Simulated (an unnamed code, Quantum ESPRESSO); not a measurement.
# STM maps of Cu(111), 3 layers, 2×2 cell, Se on a fcc site, part 3 of 4

Wanted: constant-height and constant-current maps of Cu(111), 3 layers, 2×2 cell, Se on a fcc site.

Quantum ESPRESSO 7.5; plane-wave DFT, PBEsol, GBRV ultrasoft pseudopotentials; geometry and cross-check by the unnamed code with PAW datasets.

So far. Step 2 (Geometry from the unnamed code): The relaxation lowers the energy by 20 meV an atom. Held were the atoms numbered 1, 2, 3 and 4; the forces quoted are those on the free ones. Step 4 (Electrostatic potential): The vacuum slopes by 19 meV/Å, alike on both sides: the field of the images of an uncorrected polar slab, so these levels are no clean work functions.

## (5) Non-self-consistent run on a denser mesh

An energy window needs more k-points and empty bands than the ground state, and tightly converged tails in the vacuum.

nscf.in reads:

```
&control
  prefix = 'nscf'
  outdir = './out'
  pseudo_dir = './pseudo'
  calculation = 'nscf'
/
&system
  ibrav = 0
  nat = 13
  ntyp = 2
  ecutwfc = 40
  ecutrho = 200
  occupations = 'smearing'
  smearing = 'gaussian'
  degauss = 0.01
  nbnd = 130
/
&electrons
  conv_thr = 1e-09
  mixing_beta = 0.4
  electron_maxstep = 120
  mixing_mode = 'local-TF'
  diago_full_acc = .true.
/
ATOMIC_SPECIES
  Cu  63.5460  cu_pbesol_v1.2.uspp.F.UPF
  Se  78.9710  se_pbesol_v1.uspp.F.UPF
CELL_PARAMETERS angstrom
  5.10531096016979 0.00000000000000 0.00000000000000
  2.55265548008490 4.42132898572616 0.00000000000000
  0.00000000000000 0.00000000000000 21.16846894350000
ATOMIC_POSITIONS crystal
  Cu  0.166666666667 0.166666666667 0.354300541100
  Cu  0.166666666667 0.666666666667 0.354300541100
  Cu  0.666666666667 0.166666666667 0.354300541100
  Cu  0.666666666667 0.666666666667 0.354300541100
  Cu  0.333373478241 0.333373478241 0.452822515967
  Cu  0.333373478241 0.833253043518 0.452822515967
  Cu  0.833253043518 0.333373478241 0.452822515967
  Cu  0.833333333333 0.833333333333 0.454387866285
  Cu  -0.004556437725 -0.004556437725 0.552384682502
  Cu  -0.004556437725 0.509112875450 0.552384682502
  Cu  0.509112875450 -0.004556437725 0.552384682502
  Cu  0.500000000000 0.500000000000 0.550958584205
  Se  0.166666666667 0.166666666667 0.637113902486
K_POINTS automatic
  12 12 1 0 0 0
```

The run is started by

```
$ cp -r out/scf.save out/nscf.save
$ cp out/scf.xml out/nscf.xml
$ OMP_NUM_THREADS=1 mpirun -n 8 pw.x -nk 1 -in nscf.in > nscf.out
```

The program printed:

```text
[banner, memory and clock lines left out]
Program PWSCF v.7.5 starts
[citation notice left out]

[...]
Message from routine setup:
[...]
bravais-lattice index     =            0
     lattice parameter (alat)  =       9.6476  a.u.
     unit-cell volume          =    3224.4903 (a.u.)^3
     number of atoms/cell      =           13
     number of atomic types    =            2
     number of electrons       =       234.00
     number of Kohn-Sham states=          130
     kinetic-energy cutoff     =      40.0000  Ry
     charge density cutoff     =     200.0000  Ry
     Exchange-correlation= SLA  PW   PSX  PSC
                           (   1   4  10   8   0   0   0)

[...]
PseudoPot. # 1 for Cu read from file:
     ./pseudo/cu_pbesol_v1.2.uspp.F.UPF
     Pseudo is Ultrasoft + core correction, Zval = 19.0
     Generated by new atomic code, or converted to UPF format
     Using radial grid of  867 points,  6 beta functions with:
                l(1) =   0
                l(2) =   0
                l(3) =   1
                l(4) =   1
                l(5) =   2
                l(6) =   2
     Q(r) pseudized with  8 coefficients,  rinner =    1.150   1.150   1.150
                                                       1.150   1.150

     PseudoPot. # 2 for Se read from file:
     ./pseudo/se_pbesol_v1.uspp.F.UPF
     Pseudo is Ultrasoft + core correction, Zval =  6.0
     Generated by new atomic code, or converted to UPF format
     Using radial grid of  877 points,  6 beta functions with:
                l(1) =   0
                l(2) =   0
                l(3) =   1
                l(4) =   1
                l(5) =   2
                l(6) =   2
     Q(r) pseudized with  8 coefficients,  rinner =    1.300   1.300   1.300
                                                       1.300   1.300

     atomic species   valence    mass     pseudopotential
     Cu               19.00    63.54600     Cu( 1.00)
     Se                6.00    78.97100     Se( 1.00)

      6 Sym. Ops. (no inversion) found ( 4 have fractional translation)

[...]
number of k points=    19  Gaussian smearing, width (Ry)=  0.0100
[...]
Dense  grid:   154105 G-vectors     FFT dimensions: (  48,  48, 192)

     Smooth grid:   110243 G-vectors     FFT dimensions: (  40,  40, 162)

     The potential is recalculated from file :
     ./out/nscf.save/charge-density

     negative rho (up, down):  4.344E-04 0.000E+00
     Starting wfcs are  160 randomized atomic wfcs

     Band Structure Calculation
     Davidson diagonalization with overlap
     c_bands:  1 eigenvalues not converged
     c_bands:  1 eigenvalues not converged
     c_bands:  2 eigenvalues not converged
     c_bands:  1 eigenvalues not converged
     c_bands:  1 eigenvalues not converged
     c_bands:  1 eigenvalues not converged
     c_bands:  1 eigenvalues not converged

     ethr =  4.27E-13,  avg # of iterations =113.2

     End of band structure calculation

          k = 0.0000 0.0000 0.0000 ( 13797 PWs)   bands (ev):

  -110.5864-110.5047-110.4968-110.4968-110.4604-110.4533-110.4533-110.2598
  -110.2178-110.2111-110.2111-110.1609 -68.1615 -68.1350 -68.1350 -68.1158
   -68.0903 -68.0903 -68.0657 -68.0526 -68.0526 -68.0240 -68.0196 -68.0154
   -68.0154 -67.9903 -67.9903 -67.9871 -67.9780 -67.9780 -67.9774 -67.9719
   -67.9719 -67.8569 -67.8569 -67.8292 -67.7873 -67.7873 -67.7758 -67.7562
   -67.7529 -67.7529 -67.7358 -67.7358 -67.7069 -67.7006 -67.7006 -67.6704
   -11.2397  -6.9442  -4.9924  -3.5765  -3.1244  -3.0591  -3.0591  -3.0046
    -3.0046  -2.9083  -2.6493  -2.5288  -2.5288  -2.4422  -2.4422  -2.4034
    -1.9502  -1.9308  -1.9308  -1.4255  -1.4255  -1.4213  -1.3552  -1.3552
    -1.3464  -1.2448  -1.2178  -1.2178  -1.0822  -1.0822  -1.0367  -1.0138
    -1.0069  -1.0069  -0.9408  -0.9408  -0.7132  -0.6799  -0.6799  -0.4515
    -0.4460  -0.4460  -0.3310  -0.3310  -0.2157  -0.2157  -0.0767  -0.0678
    -0.0678   0.0430   0.0599   0.0599   0.1225   0.1225   0.1449   0.1726
     0.1808   0.1808   0.2382   0.2820   0.2820   0.4063   0.4063   0.4230
     0.6953   0.6953   0.7797   1.6844   1.9498   1.9498   2.3083   2.8901
     2.8901   3.1100   3.2341   3.2341   4.6828   6.1816   6.1816   6.2678
     6.3957   6.8359

          k = 0.0000 0.0962 0.0000 ( 13815 PWs)   bands (ev):

  -110.5864-110.5046-110.4970-110.4968-110.4603-110.4534-110.4533-110.2598
  -110.2178-110.2112-110.2111-110.1609 -68.1611 -68.1347 -68.1344 -68.1154
   -68.0905 -68.0901 -68.0646 -68.0524 -68.0522 -68.0237 -68.0201 -68.0159
   -68.0150 -67.9908 -67.9904 -67.9872 -67.9788 -67.9786 -67.9777 -67.9724
   -67.9719 -67.8563 -67.8557 -67.8282 -67.7882 -67.7872 -67.7762 -67.7561
   -67.7542 -67.7532 -67.7360 -67.7359 -67.7068 -67.7007 -67.7006 -67.6704
   -11.2343  -6.8914  -4.9472  -3.5382  -3.1452  -3.0800  -3.0501  -3.0010
    -2.9815  -2.8904  -2.6338  -2.5191  -2.5086  -2.4298  -2.4221  -2.3743
    -1.9494  -1.9222  -1.9218  -1.4587  -1.4493  -1.4148  -1.3612  -1.3394
    -1.3295  -1.2777  -1.2260  -1.1985  -1.0925  -1.0878  -1.0659  -1.0237
    -1.0099  -0.9814  -0.9485  -0.9227  -0.7631  -0.7128  -0.6842  -0.4783
    -0.4687  -0.4488  -0.3500  -0.3463  -0.2710  -0.2148  -0.1669  -0.0818
    -0.0116   0.0300   0.0375   0.0495   0.0622   0.1053   0.1229   0.1347
     0.1616   0.1743   0.2126   0.2225   0.2579   0.3502   0.3548   0.3892
     0.5882   0.7369   0.9022   1.5241   1.7825   1.8992   2.2722   2.6290
     2.8379   3.2972   3.5442   3.7204   4.7787   6.2504   6.2944   6.3289
     6.4962   6.8782

[...]
the Fermi energy is     1.7315 ev
     (compare with:     1.7508 eV, computed in scf)

[...]
```

Read from the output:

```
Fermi energy : 1.732 eV
```

## (6) Image for the window -0.5 to 0 eV

plot_num = 10 sums |ψ|² between emin and emax. In the Tersoff-Hamann picture the current is taken as proportional to this sum, best at low bias; filled states show at negative sample bias.

ildos0.in reads:

```
&inputpp
  prefix = 'nscf'
  outdir = './out'
  filplot = 'ildos0.dat'
  plot_num = 10
  emin = 1.2315
  emax = 1.7315
/
```

The run is started by

```
$ OMP_NUM_THREADS=1 mpirun -n 8 pp.x -in ildos0.in > ildos0.out
```

The program printed:

```text
[banner, memory and clock lines left out]
Program POST-PROC v.7.5 starts

          URL

     ./out/nscf.save/

     IMPORTANT: XC functional enforced from input :
     Exchange-correlation= PBESOL
                           (   1   4  10   8   0   0   0)
     Any further DFT definition will be discarded
     Please, verify this is what you really want

     negative rho (up, down):  4.344E-04 0.000E+00

     Calling punch_plot, plot_num =  10
     Writing data to file  ildos0.dat
     Message from routine chdens:
     namelist plot not found or invalid, exiting
```

Numbers from this step:

* decay constant κ of the states from -0.5 to 0 eV (the density falls as exp(−2κz)): 1.312 Å⁻¹

Window -0.5 to 0 eV. The planar mean of the window's density by height over the top atom:

| height over the top atom (Å) | planar mean of the window's density (e/Å³) |
| --- | --- |
| 1.50 | 0.00129 |
| 1.70 | 7.8e-4 |
| 1.90 | 4.7e-4 |
| 2.10 | 2.8e-4 |
| 2.30 | 1.7e-4 |
| 2.50 | 9.8e-5 |
| 2.70 | 5.8e-5 |
| 2.90 | 3.4e-5 |
| 3.10 | 2.0e-5 |
| 3.30 | 1.2e-5 |
| 3.50 | 7.1e-6 |
| 3.70 | 4.2e-6 |
| 3.90 | 2.5e-6 |
| 4.10 | 1.5e-6 |
| 4.30 | 8.7e-7 |
| 4.50 | 5.1e-7 |
| 4.70 | 3.1e-7 |
| 4.90 | 1.9e-7 |

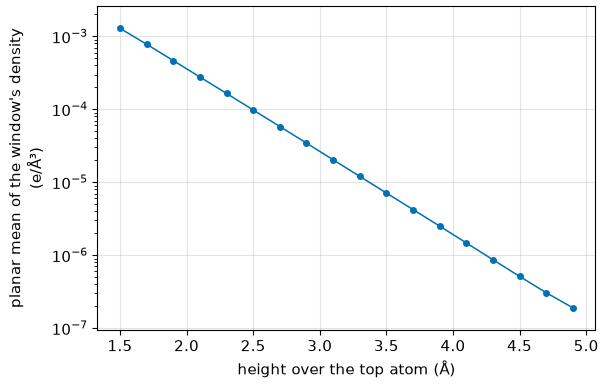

Planar mean of the window's density against height over the top atom.

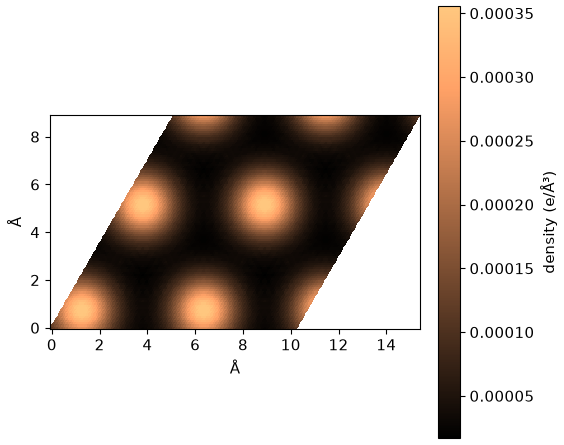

Density over a1 and a2. Window -0.5 to 0 eV about the Fermi level; constant height, 2.5 Å over the top atom. The cell is repeated, with its origin at the lower left corner.

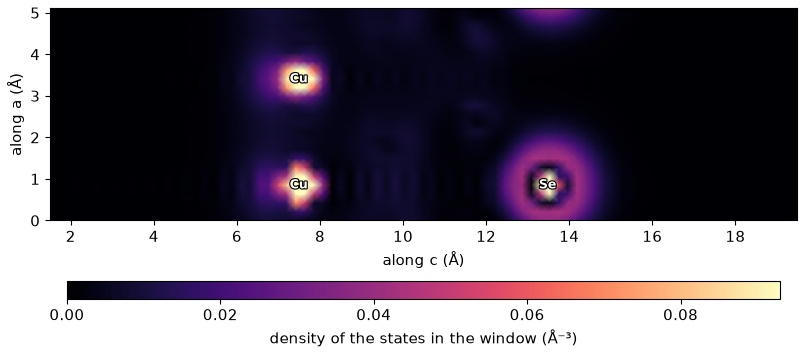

Density of the states in the window in the ca plane at fractional y = 0.167, with atoms of Cu and Se within 0.2 Å of it. The far vacuum is left out of the map.

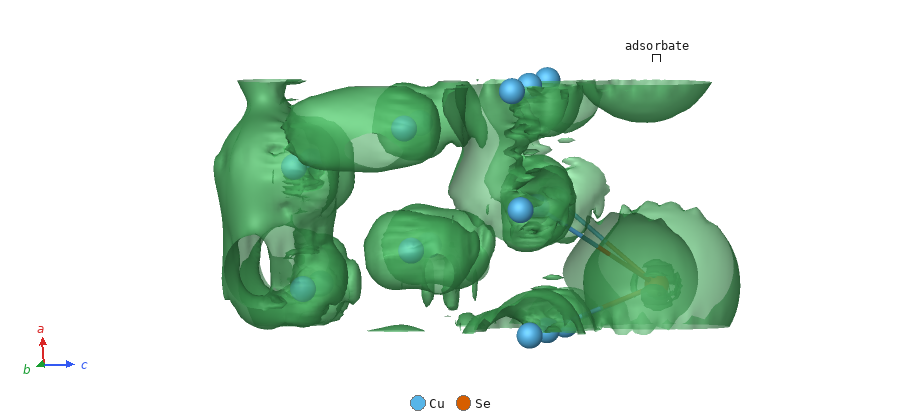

Surface of density of the states in the window = 0.0081 Å⁻³, which holds about 70 % of the integral of its size. Bonds to atoms that aren't drawn are left out.

Shared out to the nearest atoms, the density of the states in the window has 85 % on Cu; its largest share on one atom is 15 % (Se13), and it takes 10 of the 13 atoms to pass 80 %.

## (7) Image for the window 0 to 0.5 eV

ildos1.in reads:

```
&inputpp
  prefix = 'nscf'
  outdir = './out'
  filplot = 'ildos1.dat'
  plot_num = 10
  emin = 1.7315
  emax = 2.2315
/
```

The run is started by

```
$ OMP_NUM_THREADS=1 mpirun -n 8 pp.x -in ildos1.in > ildos1.out
```

This step gave:

| Property | Result |
| --- | --- |
| corrugation, 0 to 0.5 eV, current set at 3.5 Å | 0.9735 Å |
| decay constant κ of the states from 0 to 0.5 eV (the density falls as exp(−2κz)) | 1.264 Å⁻¹ |

Window 0 to 0.5 eV. Planar mean of the window's density against height over the top atom:

| height over the top atom (Å) | planar mean of the window's density (e/Å³) |
| --- | --- |
| 1.50 | 9.8e-4 |
| 1.70 | 6.0e-4 |
| 1.90 | 3.6e-4 |
| 2.10 | 2.2e-4 |
| 2.30 | 1.3e-4 |
| 2.50 | 7.9e-5 |
| 2.70 | 4.8e-5 |
| 2.90 | 2.9e-5 |
| 3.10 | 1.7e-5 |
| 3.30 | 1.1e-5 |
| 3.50 | 6.4e-6 |
| 3.70 | 3.8e-6 |
| 3.90 | 2.3e-6 |
| 4.10 | 1.4e-6 |
| 4.30 | 8.4e-7 |
| 4.50 | 5.5e-7 |
| 4.70 | 3.6e-7 |
| 4.90 | 2.2e-7 |

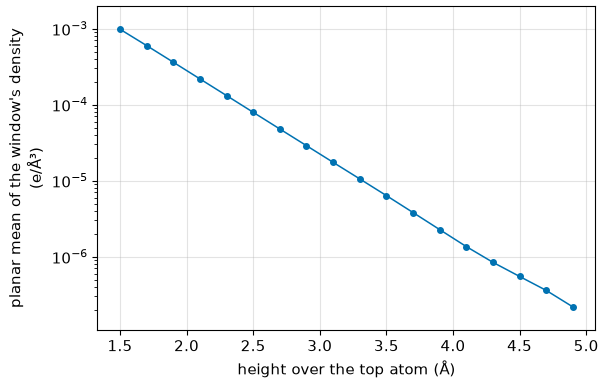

Planar mean of the window's density against height over the top atom.

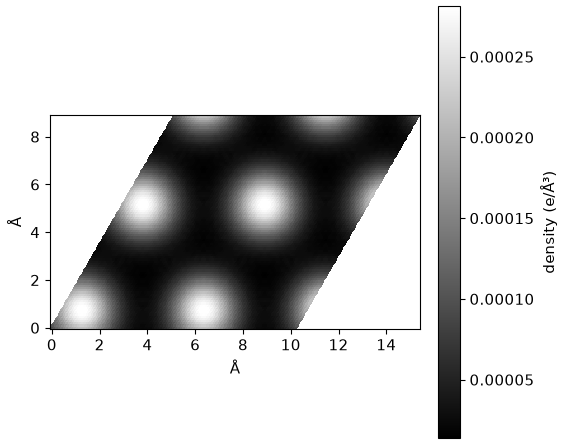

Density over a1 and a2. Window 0 to 0.5 eV about the Fermi level; constant height, 2.5 Å over the top atom. The cell is repeated, with its origin at the lower left corner.

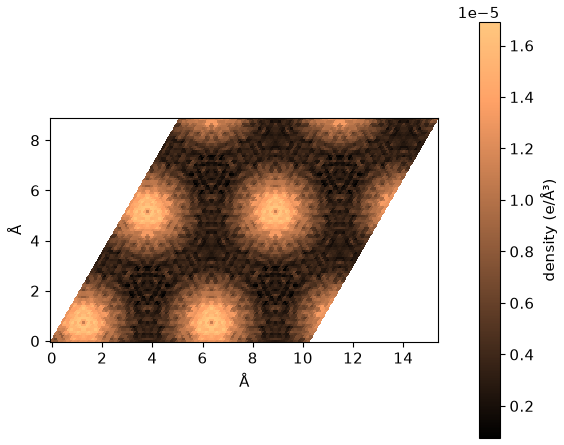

Density over a1 and a2. Window 0 to 0.5 eV about the Fermi level; constant height, 3.5 Å over the top atom. The cell is repeated, with its origin at the lower left corner.

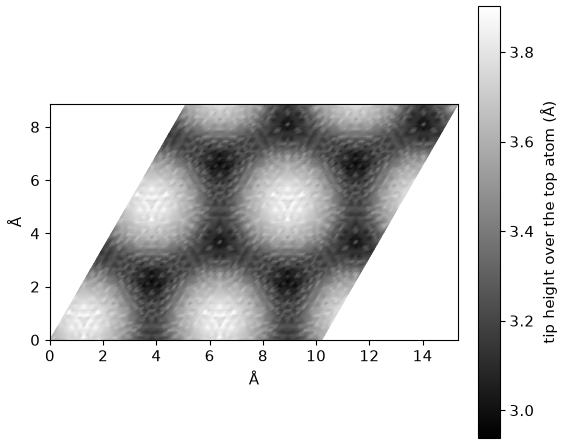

Tip height over the top atom over a1 and a2. Window 0 to 0.5 eV about the Fermi level; constant current, set by the mean density at 3.5 Å. The cell is repeated, with its origin at the lower left corner.

## (8) Image for the window -1.5 to 0 eV

ildos2.in reads:

```
&inputpp
  prefix = 'nscf'
  outdir = './out'
  filplot = 'ildos2.dat'
  plot_num = 10
  emin = 0.2315
  emax = 1.7315
/
```

The run is started by

```
$ OMP_NUM_THREADS=1 mpirun -n 8 pp.x -in ildos2.in > ildos2.out
```

Numbers from this step:

| Property | Result |
| --- | --- |
| corrugation, -1.5 to 0 eV, current set at 2.5 Å | 1.263 Å |
| decay constant κ of the states from -1.5 to 0 eV (the density falls as exp(−2κz)) | 1.373 Å⁻¹ |

Window -1.5 to 0 eV. Planar mean of the window's density against height over the top atom:

| height over the top atom (Å) | planar mean of the window's density (e/Å³) |
| --- | --- |
| 1.50 | 0.00347 |
| 1.70 | 0.00202 |
| 1.90 | 0.00117 |
| 2.10 | 6.7e-4 |
| 2.30 | 3.9e-4 |
| 2.50 | 2.2e-4 |
| 2.70 | 1.3e-4 |
| 2.90 | 7.5e-5 |
| 3.10 | 4.4e-5 |
| 3.30 | 2.6e-5 |
| 3.50 | 1.5e-5 |
| 3.70 | 8.1e-6 |
| 3.90 | 4.2e-6 |
| 4.10 | 2.3e-6 |
| 4.30 | 1.6e-6 |
| 4.50 | 1.5e-6 |
| 4.70 | 1.3e-6 |
| 4.90 | 6.6e-7 |

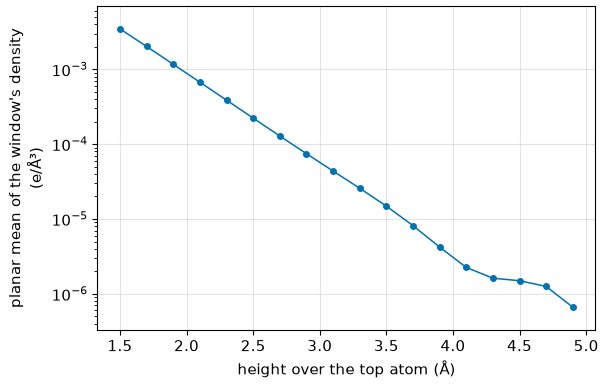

Planar mean of the window's density, plotted against height over the top atom.

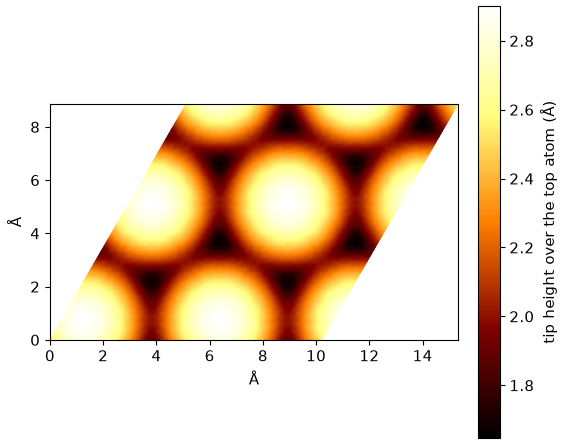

Tip height over the top atom over a1 and a2. Window -1.5 to 0 eV about the Fermi level; constant current, set by the mean density at 2.5 Å. The cell is repeated, with its origin at the lower left corner.

(Part 3 of 4 ends here.)

[Logs are printed without paths, hosts, clocks, repeated set-up lines and the standing remarks that a program may print on its own settings, such as how far it seeks lower states.]

[Hosts, paths, dates, database ids (printed as entryN), source tags and the programs' standing remarks are cut or masked in the printed files.]

[Maps of the electrostatic potential energy from the unnamed code leave out the sawtooth potential of an applied field or a dipole correction, so their vacuum need not be flat; planar profiles and work functions include it.]
